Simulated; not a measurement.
# CuF3 (element-swapped structure): how the settings move a single-point run, part 2 of 2

Aim: see which settings change the result for CuF3 (element-swapped structure), by how much, and at what cost.

Reference level DFT r2SCAN, plane waves, PAW, scalar-relativistic, collinear spin.

### 6 Changed: hubbard.sites [{species: Cu, l: d, u_eff: 6.0}], hubbard.double_counting fll

Input file input.yaml:

```yaml
crystal:
  lattice:
    - [0.0, 3.77603031, 3.77603031]
    - [3.77603031, 0.0, 3.77603031]
    - [3.77603031, 3.77603031, 0.0]
  atoms:
    - { symbol: Cu, position: [0.0, 0.0, 0.0], spin: -1.1 }
    - { symbol: Cu, position: [0.5, 0.5, 0.5], spin: 1.1 }
    - { symbol: F, position: [0.75, 0.25, 0.25] }
    - { symbol: F, position: [0.25, 0.75, 0.75] }
    - { symbol: F, position: [0.25, 0.75, 0.25] }
    - { symbol: F, position: [0.75, 0.25, 0.75] }
    - { symbol: F, position: [0.25, 0.25, 0.75] }
    - { symbol: F, position: [0.75, 0.75, 0.25] }
kpoints:
  mp_grid: { grid: [4, 4, 4], shift: [0, 0, 0] }
magnetization:
  spin_polarized: true
scf:
  occupations: { method: fermi_dirac, width: 0.0248 }
hamiltonian:
  pseudopotentials: { kind: paw }
  xc: r2scan
  hubbard: { sites: [{ species: Cu, l: d, u_eff: 6.0 }], double_counting: fll }
basis:
  ecutwfc: 500
output:
  forces: true
  stress: true
  eigenvalues: true
  write_density: true
  write_potential: true
  elf: true
  volumetric_format: npy
```

The run is started by

```
> dft run input.yaml --threads 1 --pin off --max-ram 2560MiB --backend cpu --events-out ev --progress --plain --runs-dir out
```

What it wrote:

```text
Warning: RAYON_NUM_THREADS=1 ignored (pool sized by the plan → 1); use --threads N
Cu: projections on atomic orbitals take those of the free atom [Ne] 3s2 3p6 3d10 4s1, of charge +0.00 (hamiltonian.pseudopotentials.projection_atoms); the dataset's partial waves leave at most 2.0e-6 of an orbital's norm unspanned inside its sphere
F: projections on atomic orbitals take those of the free atom [He] 2s2 2p5, of charge +0.00 (hamiltonian.pseudopotentials.projection_atoms); the dataset's partial waves leave at most 1.6e-8 of an orbital's norm unspanned inside its sphere
Engine: dft, aarch64-unknown-linux-gnu
Pseudopotentials: kind: paw
Pseudopotential: Cu, paw, valence charge 19, recommended cutoff 500 eV (meta_gga), Cu.paw
Pseudopotential: F, paw, valence charge 7, recommended cutoff 500 eV (meta_gga), F.paw
Functional definition: r2SCAN
  parameter k0 = 0.174
  parameter k1 = 0.065
  parameter a1 = 4.9479
  exchange = r2scan_x(k0 = k0, k1 = k1, a1 = a1)
  correlation = r2scan_c
Crystal: 8 atoms, lattice volume = 107.680 Å³
Basis set: ecut = 500 eV, 2733 PW (Γ), exchange–correlation on 160×160×160 points (64 copies of the dense FFT grid, shifted against one another)
Bands: 50, of which v1, the nominal top of the filled ones, is band 40 counted from 1 (39 counted from 0)
Symmetry: 48 space group operations
Space group: Fm-3m (ITA 225), of the structure as read, at distance tolerance 4.8e-5 Å
Magnetic group: BNS 225.121 (UNI 1623), of the structure as read, at distance tolerance 4.8e-5 Å
k-points: 8 of 64
Non-local potential: Cu, projectors of the file, l = 0: 3, l = 1: 2, l = 2: 3, l = 3: 1
Non-local potential: F, projectors of the file, l = 0: 2, l = 1: 2, l = 2: 1
PAW form: soft (Blöchl's): semilocal exchange-correlation on the pseudo side does not see the compensation charge
PAW frozen core: Cu, regenerated for the run's functional (the file was generated under x = pbe(κ = 0.804, μ = 0.2195149727645171), c = pbe(β = 0.06672455060314922))
PAW frozen core: F, regenerated for the run's functional (the file was generated under x = pbe(κ = 0.804, μ = 0.2195149727645171), c = pbe(β = 0.06672455060314922))
PAW one-centre angular grid: Cu, 590 points (default); XC on 160 Gauss nodes
PAW one-centre angular grid: F, 302 points (default); XC on 160 Gauss nodes
Initial density: superposition of atomic densities (chi_scale 0.1, normalization cell, long waves kept (reshape's long-wave potential 0.05 eV rms))
Starting moments: Σ|m| = 2.2 μB on 2 of 8 sites
Starting magnetic order: antiferromagnet; a translation exchanges its spin sublattices: spin-degenerate at every k-point
Initial wavefunctions: pseudopotential atomic-orbital guess
Functional: x = r2scan, c = r2scan; τ floored in thin density (d = 2e-4 eV/Å³)
SCF iter   1: F=—  HF=-18118.483477 eV  |F-HF|=—  |Δ(HF+E_count)|=         —  Δρ=1.41e-1 (↑1.41e-1 ↓1.41e-1)  dr2=4.79e1  dr2_τ=7.25e-2  dr2_m=5.06e0  M=0.000 μB ∫|m|=0.124 μB  β_m=0.30  ethr=3.10e-3  ⟨swp⟩=6.1  Hψ=1499  notcnv=0
preconditioner: auto → none  [metal: Δε(μ)=0.017 eV  Ē_g=18.929 eV  σ=0.025 eV  W_gap=0.16  n_scr=26 (ndim 8)  ℏωp=28.6 eV  f_vac=0.286  D(μ)=19.47/eV (n_scr^D=330)  sad-step TF]
SCF iter   2: F=—  HF=-18109.129470 eV  |F-HF|=—  |Δ(HF+E_count)|=    9.35e0  Δρ=4.63e-2 (↑4.63e-2 ↓4.63e-2)  dr2=1.81e0  dr2_τ=8.56e-2  dr2_m=6.08e-1  M=0.000 μB ∫|m|=0.910 μB  β_m=0.30  ethr=3.10e-3  ⟨swp⟩=3.4  Hψ=954  notcnv=0  defer=21  κ⁻¹=1.0e0(r=1)
preconditioner: auto → Resta (q_TF=auto, 2.596 Å⁻¹)  ε∞=3.5  [insulator: Δε(μ)=0.196 eV  Ē_g=18.274 eV  σ=0.025 eV  W_gap=0.75  n_scr=26 (ndim 8)  ℏωp=28.6 eV  f_vac=0.285  D(μ)=3.11/eV (n_scr^D=14)  ε∞_Penn≈3.5]
spin=Collinear: Resta preconditioning applied to the charge; magnetization (m = ρ↑ − ρ↓) channel mixes plain (no charge-response kernel on spin).
SCF iter   3: F=—  HF=-18109.513411 eV  |F-HF|=—  |Δ(HF+E_count)|=   3.84e-1  Δρ=2.70e-2 (↑2.70e-2 ↓2.70e-2)  dr2=5.54e-1  dr2_τ=2.84e-2  dr2_m=9.09e-2  M=0.000 μB ∫|m|=1.182 μB  β_m=1.00  ethr=2.26e-3  ⟨swp⟩=2.0  Hψ=724  notcnv=0  defer=22  κ⁻¹=5.5e-3(r=2)
SCF iter   4: F=—  HF=-18110.814745 eV  |F-HF|=—  |Δ(HF+E_count)|=    1.30e0  Δρ=2.26e-2 (↑2.26e-2 ↓2.26e-2)  dr2=4.01e-1  dr2_τ=4.42e-3  dr2_m=3.22e-1  M=0.000 μB ∫|m|=1.739 μB  β_m=1.00  ethr=6.92e-4  ⟨swp⟩=2.9  Hψ=807  notcnv=0  defer=25  κ⁻¹=4.5e-4(r=3)
SCF iter   5: F=—  HF=-18111.365312 eV  |F-HF|=—  |Δ(HF+E_count)|=   5.51e-1  Δρ=1.84e-2 (↑1.84e-2 ↓1.84e-2)  dr2=5.25e-1  dr2_τ=2.06e-3  dr2_m=1.45e-1  M=0.000 μB ∫|m|=2.092 μB  β_m=1.00  ethr=5.01e-4  ⟨swp⟩=2.0  Hψ=830  notcnv=0  defer=25  κ⁻¹=1.4e-5(r=4)
SCF iter   6: F=—  HF=-18111.573322 eV  |F-HF|=—  |Δ(HF+E_count)|=   2.08e-1  Δρ=1.17e-2 (↑1.17e-2 ↓1.17e-2)  dr2=2.38e-1  dr2_τ=1.61e-3  dr2_m=3.63e-2  M=0.000 μB ∫|m|=2.271 μB  β_m=1.00  ethr=5.01e-4  ⟨swp⟩=2.8  Hψ=678  notcnv=0  defer=25  κ⁻¹=3.4e-6(r=5)
SCF iter   7: F=—  HF=-18112.339803 eV  |F-HF|=—  |Δ(HF+E_count)|=   7.66e-1  Δρ=3.30e-2 (↑3.30e-2 ↓3.30e-2)  dr2=2.41e0  dr2_τ=7.12e-3  dr2_m=2.96e-1  M=0.000 μB ∫|m|=2.719 μB  β_m=1.00  ethr=2.98e-4  ⟨swp⟩=2.2  Hψ=734  notcnv=0  defer=27  κ⁻¹=8.6e-7(r=6)
SCF iter   8: F=—  HF=-18112.101048 eV  |F-HF|=—  |Δ(HF+E_count)|=   2.39e-1  Δρ=1.93e-2 (↑1.93e-2 ↓1.93e-2)  dr2=5.06e-1  dr2_τ=8.41e-3  dr2_m=2.05e-1  M=0.000 μB ∫|m|=2.366 μB  β_m=0.30  ethr=2.98e-4  ⟨swp⟩=4.1  Hψ=814  notcnv=0  defer=27  κ⁻¹=1.1e-7(r=7)
SCF iter   9: F=—  HF=-18112.402389 eV  |F-HF|=—  |Δ(HF+E_count)|=   3.01e-1  Δρ=1.60e-2 (↑1.60e-2 ↓1.60e-2)  dr2=5.97e-1  dr2_τ=2.62e-3  dr2_m=7.18e-2  M=0.000 μB ∫|m|=2.400 μB  β_m=0.30  ethr=2.98e-4  ⟨swp⟩=2.1  Hψ=517  notcnv=0  defer=27  κ⁻¹=1.1e-7(r=8)
SCF iter  10: F=—  HF=-18112.457634 eV  |F-HF|=—  |Δ(HF+E_count)|=   5.52e-2  Δρ=3.26e-3 (↑3.26e-3 ↓3.26e-3)  dr2=3.88e-3  dr2_τ=1.40e-3  dr2_m=8.59e-3  M=0.000 μB ∫|m|=2.625 μB  β_m=1.00  ethr=2.98e-4  ⟨swp⟩=2.4  Hψ=623  notcnv=0  defer=27  κ⁻¹=2.5e-7(r=8)
SCF iter  11: F=—  HF=-18112.558130 eV  |F-HF|=—  |Δ(HF+E_count)|=   1.00e-1  Δρ=3.93e-3 (↑3.93e-3 ↓3.93e-3)  dr2=5.58e-3  dr2_τ=9.10e-5  dr2_m=1.34e-2  M=0.000 μB ∫|m|=2.723 μB  β_m=1.00  ethr=4.85e-6  ⟨swp⟩=2.0  Hψ=835  notcnv=0  defer=27  κ⁻¹=9.5e-8(r=8)
SCF iter  12: F=—  HF=-18112.638155 eV  |F-HF|=—  |Δ(HF+E_count)|=   8.00e-2  Δρ=6.65e-3 (↑6.65e-3 ↓6.65e-3)  dr2=8.20e-2  dr2_τ=3.18e-4  dr2_m=1.75e-2  M=0.000 μB ∫|m|=2.829 μB  β_m=1.00  ethr=4.85e-6  ⟨swp⟩=2.0  Hψ=678  notcnv=0  defer=27  κ⁻¹=1.1e-7(r=8)
SCF iter  13: F=—  HF=-18112.720093 eV  |F-HF|=—  |Δ(HF+E_count)|=   8.19e-2  Δρ=1.04e-2 (↑1.04e-2 ↓1.04e-2)  dr2=2.76e-1  dr2_τ=8.65e-4  dr2_m=1.83e-2  M=0.000 μB ∫|m|=2.933 μB  β_m=1.00  ethr=4.85e-6  ⟨swp⟩=2.0  Hψ=652  notcnv=0  defer=27  κ⁻¹=2.9e-8(r=8)
SCF iter  14: F=—  HF=-18112.754683 eV  |F-HF|=—  |Δ(HF+E_count)|=   3.46e-2  Δρ=9.29e-3 (↑9.29e-3 ↓9.29e-3)  dr2=2.56e-1  dr2_τ=8.76e-4  dr2_m=3.37e-3  M=0.000 μB ∫|m|=2.975 μB  β_m=1.00  ethr=4.85e-6  ⟨swp⟩=2.1  Hψ=792  notcnv=0  defer=27  κ⁻¹=2.0e-9(r=8)
SCF iter  15: F=—  HF=-18112.833963 eV  |F-HF|=—  |Δ(HF+E_count)|=   7.93e-2  Δρ=1.20e-2 (↑1.20e-2 ↓1.20e-2)  dr2=4.17e-1  dr2_τ=1.29e-3  dr2_m=7.95e-3  M=0.000 μB ∫|m|=3.043 μB  β_m=1.00  ethr=4.85e-6  ⟨swp⟩=2.0  Hψ=754  notcnv=0  defer=27  κ⁻¹=1.6e-9(r=8)
SCF iter  16: F=—  HF=-18112.868728 eV  |F-HF|=—  |Δ(HF+E_count)|=   3.48e-2  Δρ=1.27e-2 (↑1.27e-2 ↓1.27e-2)  dr2=4.89e-1  dr2_τ=1.59e-3  dr2_m=3.76e-3  M=0.000 μB ∫|m|=3.087 μB  β_m=0.30  ethr=4.85e-6  ⟨swp⟩=2.0  Hψ=620  notcnv=0  defer=27
Mixer restart at iter 16: flushing history
spin-set hold released at iteration 16 (site moments' squared step at or under half its running peak, from the soft ceiling on): the magnetisation degrees of freedom join the quasi-Newton model from the next iteration; the mixer history was flushed
SCF iter  17: F=—  HF=-18112.830854 eV  |F-HF|=—  |Δ(HF+E_count)|=   3.79e-2  Δρ=3.47e-3 (↑3.47e-3 ↓3.47e-3)  dr2=2.44e-2  dr2_τ=9.58e-4  dr2_m=6.09e-3  M=0.000 μB ∫|m|=2.996 μB  β_m=0.30  ethr=4.85e-6  ⟨swp⟩=3.1  Hψ=1031  notcnv=0  defer=27  κ⁻¹=1.0e0(r=1)
SCF iter  18: F=—  HF=-18112.842272 eV  |F-HF|=—  |Δ(HF+E_count)|=   1.14e-2  Δρ=2.34e-3 (↑2.34e-3 ↓2.34e-3)  dr2=1.63e-2  dr2_τ=7.65e-5  dr2_m=1.79e-3  M=0.000 μB ∫|m|=3.002 μB  β_m=0.30  ethr=4.85e-6  ⟨swp⟩=2.0  Hψ=776  notcnv=0  defer=27  κ⁻¹=8.3e-3(r=2)
SCF iter  19: F=—  HF=-18112.848747 eV  |F-HF|=—  |Δ(HF+E_count)|=   6.47e-3  Δρ=6.40e-4 (↑6.40e-4 ↓6.40e-4)  dr2=1.37e-3  dr2_τ=1.84e-5  dr2_m=7.51e-5  M=0.000 μB ∫|m|=3.003 μB  β_m=0.30  ethr=4.85e-6  ⟨swp⟩=2.2  Hψ=747  notcnv=0  defer=27  κ⁻¹=2.0e-3(r=3)
SCF iter  20: F=—  HF=-18112.848621 eV  |F-HF|=—  |Δ(HF+E_count)|=   1.25e-4  Δρ=5.71e-4 (↑5.71e-4 ↓5.71e-4)  dr2=6.05e-4  dr2_τ=4.74e-6  dr2_m=8.23e-6  M=0.000 μB ∫|m|=3.001 μB  β_m=0.30  ethr=1.72e-6  ⟨swp⟩=2.0  Hψ=728  notcnv=0  defer=27  κ⁻¹=3.4e-4(r=4)
SCF iter  21: F=—  HF=-18112.849190 eV  |F-HF|=—  |Δ(HF+E_count)|=   5.68e-4  Δρ=4.35e-4 (↑4.35e-4 ↓4.35e-4)  dr2=2.96e-4  dr2_τ=1.78e-6  dr2_m=4.22e-5  M=0.000 μB ∫|m|=2.997 μB  β_m=0.30  ethr=7.57e-7  ⟨swp⟩=2.0  Hψ=701  notcnv=0  defer=27  κ⁻¹=1.2e-5(r=5)
SCF iter  22: F=—  HF=-18112.849403 eV  |F-HF|=—  |Δ(HF+E_count)|=   2.13e-4  Δρ=1.94e-4 (↑1.94e-4 ↓1.94e-4)  dr2=7.14e-5  dr2_τ=2.25e-7  dr2_m=1.68e-5  M=0.000 μB ∫|m|=2.994 μB  β_m=0.30  ethr=3.70e-7  ⟨swp⟩=2.0  Hψ=715  notcnv=0  defer=27  κ⁻¹=5.5e-7(r=6)
SCF iter  23: F=—  HF=-18112.849399 eV  |F-HF|=—  |Δ(HF+E_count)|=   4.11e-6  Δρ=6.87e-5 (↑6.87e-5 ↓6.87e-5)  dr2=1.13e-5  dr2_τ=3.78e-8  dr2_m=1.98e-6  M=0.000 μB ∫|m|=2.994 μB  β_m=0.30  ethr=8.93e-8  ⟨swp⟩=2.4  Hψ=514  notcnv=0  defer=27  κ⁻¹=3.8e-7(r=7)
SCF iter  24: F=—  HF=-18112.849401 eV  |F-HF|=—  |Δ(HF+E_count)|=   2.54e-6  Δρ=4.93e-5 (↑4.93e-5 ↓4.93e-5)  dr2=4.57e-6  dr2_τ=2.37e-8  dr2_m=6.94e-7  M=0.000 μB ∫|m|=2.994 μB  β_m=0.30  ethr=1.42e-8  ⟨swp⟩=2.1  Hψ=582  notcnv=0  defer=27  κ⁻¹=3.1e-8(r=8)
SCF iter  25: F=—  HF=-18112.849402 eV  |F-HF|=—  |Δ(HF+E_count)|=   7.81e-7  Δρ=7.36e-6 (↑7.36e-6 ↓7.36e-6)  dr2=1.08e-7  dr2_τ=8.88e-10  dr2_m=1.49e-8  M=0.000 μB ∫|m|=2.994 μB  β_m=0.30  ethr=5.72e-9  ⟨swp⟩=2.9  Hψ=710  notcnv=0  defer=27  κ⁻¹=1.3e-6(r=8)
SCF iter  26: F=-18112.849402 eV  HF=-18112.849402 eV  |F-HF|=5.11e-8  |Δ(HF+E_count)|=   7.96e-8  Δρ=3.31e-6 (↑3.31e-6 ↓3.31e-6)  dr2=1.38e-8  dr2_τ=2.90e-10  dr2_m=4.19e-9  M=0.000 μB ∫|m|=2.994 μB  ethr=1.25e-10  ⟨swp⟩=13.6  Hψ=2417  notcnv=0
SCF 1 converged in 26 iterations: F = -18112.849402 eV  dr2 = 1.38e-8
this state was not tested for a lower state beside it, because the mixer in use, unlike msr1, does not test its closes by its own steps (another_mixer; see scf.mixing.algorithm and scf.lower_state_search)
SCF converged after 26 iterations
Magnetization: 0.0000 μB (40.0000 up, 40.0000 down)
Absolute magnetization: 2.9855 μB (∫|ρ↑−ρ↓|, with the PAW one-centre terms)
Spin contamination: 1.6148 ħ² per cell (⟨S²⟩ above its minimum at these occupations)
Per-site moments (μB) at R_I (Å): [(-1.2291768905576577, 0.7788062514374998), (1.2291768905576574, 0.7788062514374999), (-4.088387628991245e-18, 0.7788062514374999), (-2.7869180624536634e-17, 0.7788062514374998), (3.0007096644192264e-18, 0.7788062514374999), (-3.4958277917947075e-17, 0.7788062514374998), (1.0461929761364297e-17, 0.7788062514374999), (-4.2419498014892143e-17, 0.7788062514374998)]
Free energy (F): -18112.849402 eV
Harris-Foulkes:  -18112.849402 eV  (|F-HF|=5.11e-8)
Internal energy: -18112.849402 eV  (E = F + TS)
E sigma→0 (E₀):  -18112.849402 eV
Fermi energy:    0.756386 eV
--- Per-component energies (eV) ---
  E_band       = -1777.986401
  E_kinetic    = 1821.047867
  E_local      = -16458.537151  (includes V_loc(G=0)·N_el)
  E_nonlocal   = 1175.503306
  E_hartree    = 6949.374909
  E_xc         = -638.783227
  E_vxc        = -938.580256  (∫ρ·V_xc dr)
  E_hubbard    = 3.440499  (on-site DFT+U / exact-exchange correction)
  E_vhub       = -45.281297  (the Hubbard potential's part of the band-sum identity)
  E_paw        = -4522.600187  (= ΣΔE_a)
  E_vpaw       = -1298.577892  (= ΣTr[D̂ρ^β])
  E_aug_tail   = 0.005978  (compensation charges beyond the density's cutoff)
  E_vtau       = 67.692343  (kinetic-family band-sum trace: ∫τ·v_τ [+ j·A + Jᵃ·Aᵃ] dr)
  E_ewald      = -6441.510830
  E_core_change = -0.790565  (= ΣΔE_core)
  E_smearing   = -0.000000  (= −TS)
  E_closure    = -0.000000  (closes the sum)
  Σ components = -18112.849402   (vs F -18112.849402, Δ=0.00e0)
--- Forces (eV/Å), atoms counted from 1 ---
  atom   1  Cu     0.00000000    -0.00000000     0.00000000
  atom   2  Cu     0.00000000    -0.00000000    -0.00000000
  atom   3  F     -0.00000000    -0.00000000    -0.00000000
  atom   4  F      0.00000000    -0.00000000    -0.00000000
  atom   5  F      0.00000000    -0.00000000    -0.00000000
  atom   6  F      0.00000000     0.00000000     0.00000000
  atom   7  F      0.00000000    -0.00000000    -0.00000000
  atom   8  F      0.00000000    -0.00000000     0.00000000
  max |Σ_I F_I| component: 4.67e-28 eV/Å
--- Stress (GPa, compression-positive) ---
       -4.134776      -0.000000      -0.000000
        0.000000      -4.134776      -0.000000
       -0.000000      -0.000000      -4.134776
  P = ⅓ Tr σ = -4.1348 GPa (-41.348 kbar)
--- Band table (eV; the first three rows and the last of 16) ---
  k-point 0 ↑: bands = ["-118.8107", "-116.4059", "-74.5012", "-74.5012", "-74.5012", "-72.1981", "-72.1981", "-72.1981", "-22.1205", "-21.3244", "-21.3244", "-21.3244", "-21.2600", "-21.2600", "-8.1496", "-8.1496", "-7.0007", "-7.0007", "-7.0007", "-6.1530", "-6.1530", "-6.1530", "-5.9388", "-3.5979", "-3.5979", "-3.5979", "-2.5161", "-2.5161", "-1.3228", "-1.3228", "-1.3228", "-0.6143", "-0.6143", "-0.6143", "-0.5966", "-0.5966", "-0.5966", "0.1015", "0.1015", "0.1015", "2.5136", "2.5136", "8.1500", "12.8117", "13.4145", "15.0932", "15.0932", "15.0932", "16.1217", "17.6094"]
  k-point 1 ↑: bands = ["-118.8107", "-116.4059", "-74.5012", "-74.5012", "-74.5012", "-72.1981", "-72.1981", "-72.1981", "-22.0123", "-21.4505", "-21.3438", "-21.3438", "-21.2440", "-21.2440", "-8.1351", "-8.1351", "-6.9630", "-6.9568", "-6.9568", "-6.1966", "-6.1859", "-6.1859", "-5.5672", "-3.8659", "-3.8162", "-3.8162", "-2.1052", "-2.1052", "-1.3481", "-1.2615", "-1.2615", "-0.9294", "-0.7118", "-0.7118", "-0.5145", "-0.4690", "-0.4690", "-0.0887", "-0.0887", "-0.0087", "2.2364", "2.2364", "8.9846", "13.0022", "13.2199", "14.0394", "15.5404", "15.5404", "16.7167", "17.4167"]
  k-point 2 ↑: bands = ["-118.8108", "-116.4059", "-74.5013", "-74.5012", "-74.5012", "-72.1981", "-72.1981", "-72.1981", "-21.7416", "-21.7390", "-21.3584", "-21.3584", "-21.2328", "-21.2328", "-8.1203", "-8.1203", "-6.9226", "-6.9085", "-6.9085", "-6.2460", "-6.2229", "-6.2229", "-4.6844", "-4.6585", "-3.9729", "-3.9729", "-1.6808", "-1.6808", "-1.3314", "-1.2665", "-1.0748", "-1.0748", "-0.9202", "-0.9202", "-0.4840", "-0.4840", "-0.2669", "-0.2668", "-0.2032", "-0.2032", "1.9416", "1.9416", "10.8391", "10.9659", "13.8300", "13.9600", "16.3526", "16.3526", "16.3965", "16.3965"]
  k-point 7 ↓: bands = ["-118.8107", "-116.4060", "-74.5012", "-74.5012", "-74.5012", "-72.1981", "-72.1981", "-72.1981", "-21.7496", "-21.6762", "-21.3450", "-21.3450", "-21.3134", "-21.2366", "-8.3267", "-8.1335", "-6.9332", "-6.9332", "-6.8899", "-6.1999", "-6.1999", "-6.1944", "-4.9669", "-4.2370", "-3.1700", "-3.1700", "-2.6158", "-1.9457", "-1.4807", "-1.4807", "-1.0145", "-1.0145", "-0.9849", "-0.7446", "-0.5867", "-0.5684", "-0.5684", "-0.5246", "-0.1779", "-0.1779", "1.7594", "2.1272", "12.0454", "12.2222", "12.5584", "12.5584", "16.2465", "16.2988", "16.5519", "16.5519"]
Occupation matrices written to <dir>
```

Wall time 32 s (1 thread of Arm Neoverse V1, shared host); peak memory 0.72 GiB.

Changing the Hubbard U moves the energy by +451.6 meV/atom, and the gap on the mesh goes from 1.18 to 1.28 eV and the absolute moment goes from 2.65 to 2.99 μB. The U term adds an energy of its own, so the shift says nothing about which run is better. U shifts the shell's levels, filled ones down and empty ones up, which widens the gap here and enlarges the moments.

### 7 All runs together

This closing draws on all 2 parts.

```csv
run,ending,energy change,pressure (GPa),gap (eV),abs. moment (μB),force (eV/Å),cycles,time
reference,converged,0,-4.3,1.18,2.65,0.00,15,16 s
"1: dr2_threshold 1.0e-05, chi_scale 0.3",converged,0.0 meV/atom,-4.3,1.18,2.65,0.00,19,24 s
"2: symmetry.detect false, occupations.method gaussian, occupations.width 0.15",converged,0.0 meV/atom (σ→0),-4.3,-,2.65,0.00,16,2.3 min
"3: symmetry.detect false, hubbard.sites [{species: Cu, l: d, u_eff: 2.0}], hubbard.double_counting fll",converged,+156.3 meV/atom (U changed: no physical gain or loss),-4.1,1.21,2.80,0.00,19,2.9 min
"4: hubbard.sites [{species: Cu, l: d, u_eff: 6.0}], hubbard.double_counting fll",converged,+451.6 meV/atom (U changed: no physical gain or loss),-4.1,1.28,2.99,0.00,26,32 s
```

Times don't compare one to one where runs were asked for different outputs or read a saved state (see the inputs); cycles may leave out searches for a lower state.

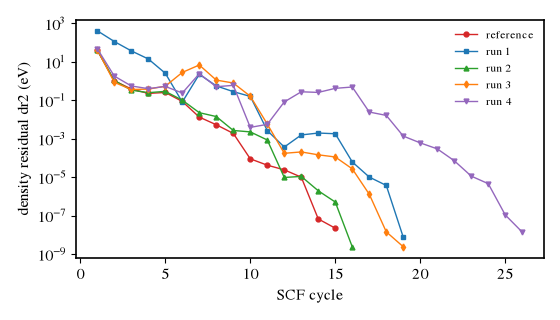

Residual by cycle in the longest SCF loop of each run; runs are numbered as in the table.

What this shows: Of the converged runs whose energies compare with the reference's, none moves it noticeably. A changed U is a change of model: its shifts are not errors of convergence.

The reference has limits of its own: its magnetic state comes from one start and may not be the lowest; the structure is made up and not relaxed.
